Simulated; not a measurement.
CH6BPSi

Input

```
crystal:
  periodic: [false, false, false]
  atoms:
    - {symbol: C, position_ang: [-1.318828, 0.605756, -0.765329]}
    - {symbol: Si, position_ang: [-0.305547, -0.671058, 0.145292]}
    - {symbol: B, position_ang: [1.029438, -0.196946, 1.471360]}
    - {symbol: P, position_ang: [1.952866, -0.979465, 0.074368]}
    - {symbol: H, position_ang: [-1.341244, 0.390872, -1.835961]}
    - {symbol: H, position_ang: [-2.347717, 0.596303, -0.395220]}
    - {symbol: H, position_ang: [-0.907477, 1.605188, -0.616761]}
    - {symbol: H, position_ang: [-0.802376, -2.050197, -0.078261]}
    - {symbol: H, position_ang: [1.266726, 0.603806, 2.315100]}
    - {symbol: H, position_ang: [2.857358, 0.044639, -0.311586]}
basis:
  gaussian: {orbitals: def2-TZVPP}
hamiltonian: {xc: pbe0, dispersion: d4}
output: {orbitals: {seedname: orbitals}}
```

Run with:

```sh
dft run in.yaml --threads 2 --pin off --events-out ev --progress --plain --max-ram 4352MiB
```

Geometry: PBE0-D4/def2-TZVP.

All numbers below come from RKS PBE0-D4/def2-TZVPP.

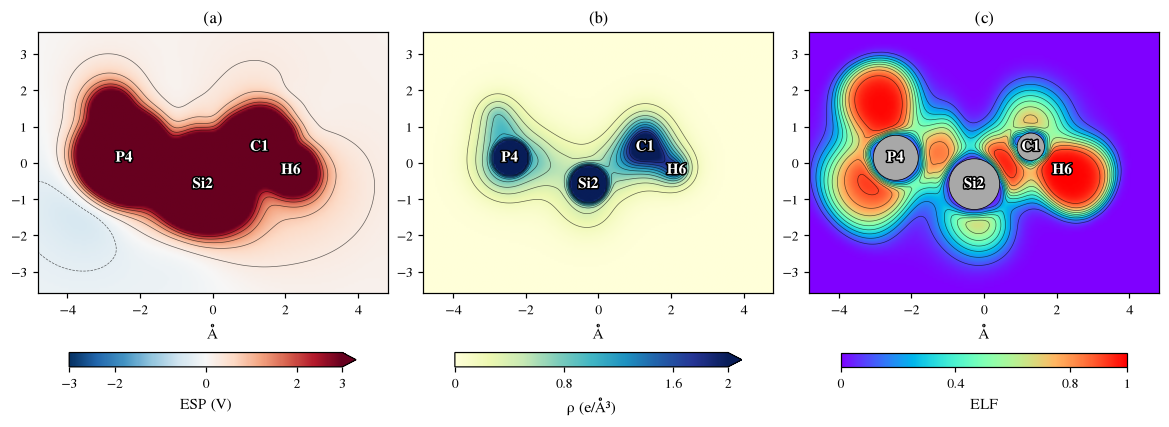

Figure 1. (a) electrostatic potential; (b) total electron density; (c) electron localisation function on the plane of atoms C1, Si2 and P4. Grey discs cover the atomic cores in the ELF map.

Question: Describe what can be read from this map.

Answer:
- The plane passes through C, Si, P and H nuclei.
- C–Si (1.87 Å): ρ is about 0.96 e/Å³ halfway; the ELF peaks at about 0.95 between the atoms; localised, covalent bonding.
- Si–P (2.28 Å): ρ is about 0.59 e/Å³ halfway; the ELF peaks at about 0.75 between the atoms: a covalent bond.
- C–H (1.09 Å): ρ is about 2 e/Å³ halfway; the ELF climbs to about 1 towards the hydrogen, as it does in any bond to H (a covalent bond by its length).
- The ELF also peaks beside P4, away from the bonds: lone-pair regions.
- In this plane, outside the dense part of the molecule, the potential is most negative (−0.5 V) near P4.

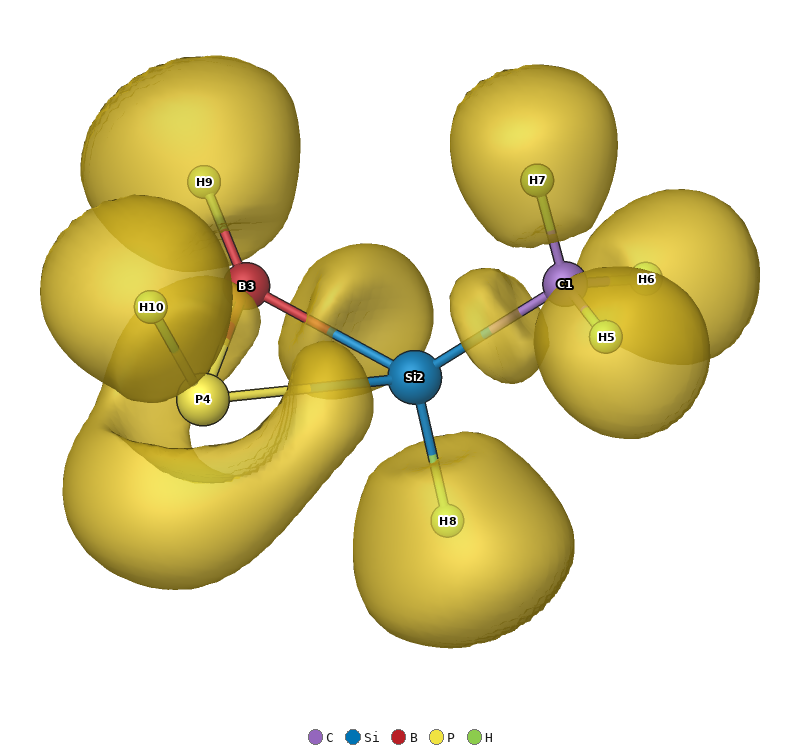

Figure 2. Isosurface of the electron localisation function at 0.8 (yellow), seen across its widest extent. Core shells and regions of very low density are left out.

Question: Where are the electrons localised?

Answer: At this value the surface marks out one region between bonded C–Si atoms (shared pairs), six regions around hydrogen nuclei, one region on P in which the atom's valence shell and bonds are merged and one region on Si in which the atom's valence shell and bonds are merged. Profiles from the grid: B–P (1.85 Å): the ELF peaks at about 0.90 between the atoms (a shared electron pair).

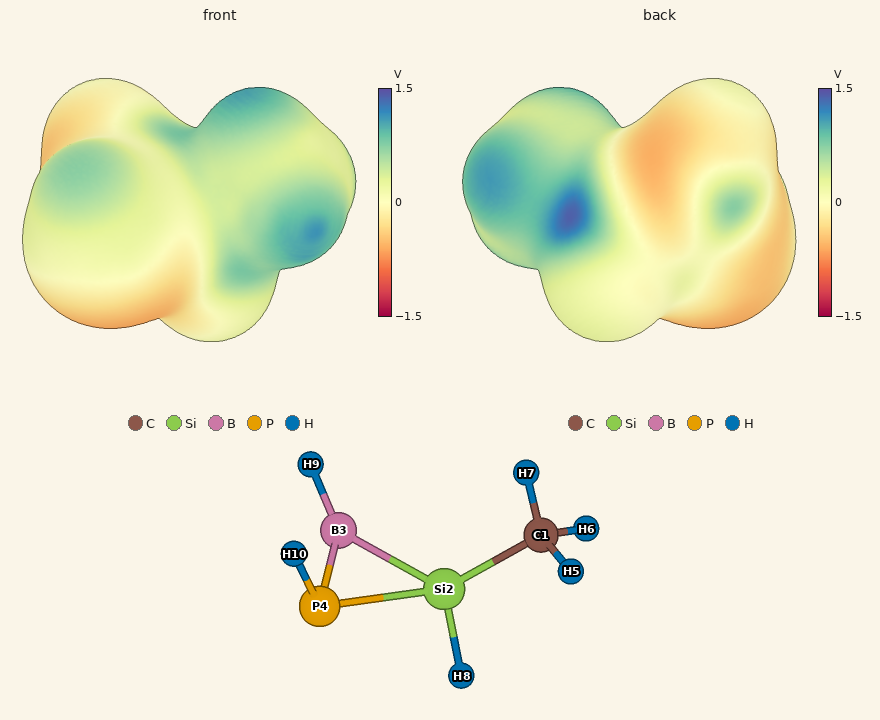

Figure 3. The molecular electrostatic potential painted on the density surface at 0.002 e/bohr³, seen from the front and from behind; the colour scale runs from red (negative) to blue (positive). The bare structure is drawn below in the same view.

Question: Where is the surface potential most negative and most positive?

Answer: The most negative region (about −0.6 V) lies over P4, the most positive (about +1.3 V) over Si2.

The PBE0-D4/def2-TZVPP single point behind this (10 atoms in its input) needed 4.2 s of wall time on 2 threads of Arm Neoverse V1. The host was shared, and the program was a development build.
